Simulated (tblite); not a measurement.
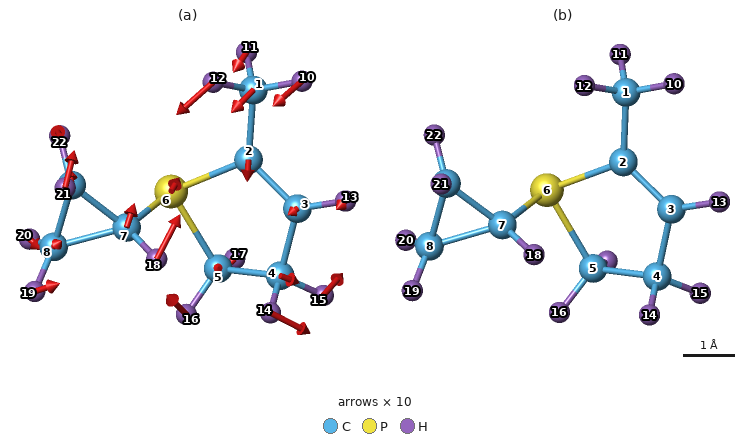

The structure of C₈H₁₃P before (left) and after (right) a relaxation, at one scale. The red arrows give the displacements, magnified 10 times.

Style: ball-and-stick. Shown at a tilt.

The calculation used GFN2-xTB geometry optimisation, gas phase (tblite 0.8.0). 

**What changed between the two?**

Over 60 geometry steps the energy falls by 8.39 kJ/mol. The largest moves after the best rigid fit, 0.10 Å, are those of H atoms. Largest moves by element: H 0.10 Å, C 0.07 Å, P 0.05 Å. Near-neighbour distances that change, for instance: C–C 1.361 → 1.327 Å, C–P 1.863 → 1.838 Å, C–H 1.096 → 1.080 Å, C–C 1.481 → 1.491 Å. Bond angles that change, for instance: C–C–P 122.6° → 119.9°, P–C–H 112.6° → 110.2°, C–C–P 110.9° → 113.2°. Cost: 0.51 s on 1 thread of Arm Neoverse V1, with other jobs on the host.
